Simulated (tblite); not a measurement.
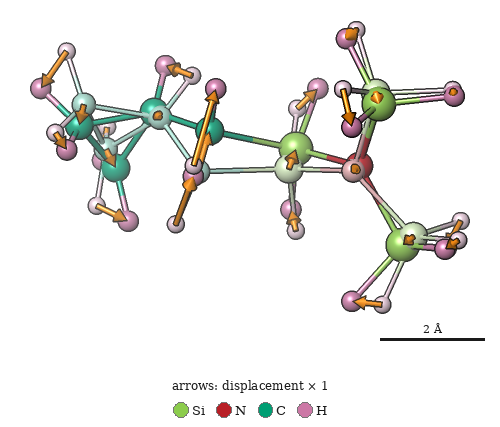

This is a relaxation of C$_{4}$H$_{15}$NSi$_{3}$. The starting structure is drawn faded, the final one solid; orange arrows show the displacements, at their true length. The two geometries are superimposed by the best rigid fit.

A ball-and-stick model, seen at a tilt.

All numbers below come from GFN2-xTB geometry optimisation, gas phase (tblite). 

**Atoms of which element are displaced furthest, and by how much?**

Hydrogen: up to 1.58 Å, against 0.82 Å for carbon.

**Describe the change and its energy.**

The atom that moves furthest after the best rigid fit is an H atom (1.58 Å). By element the largest moves are H 1.58 Å, C 0.82 Å, Si 0.45 Å, N 0.24 Å. Near-neighbour distances that change, for instance: C–H 1.118 → 1.080 Å, H–Si 1.498 → 1.464 Å, C–C 1.524 → 1.497 Å, C–Si 1.874 → 1.900 Å. Bond angles that change, for instance: Si–C–C 104.5° → 111.9°, C–C–C 112.5° → 119.9°, N–Si–H 115.2° → 108.1°. Among other motions, torsion angles change about C–Si by about 45°, C–C by about 35°, N–Si by about 20°. The energy falls by 63.3 kJ/mol in 163 geometry steps. Cost: 2.9 s on 1 thread of Arm Neoverse N1 (shared host).
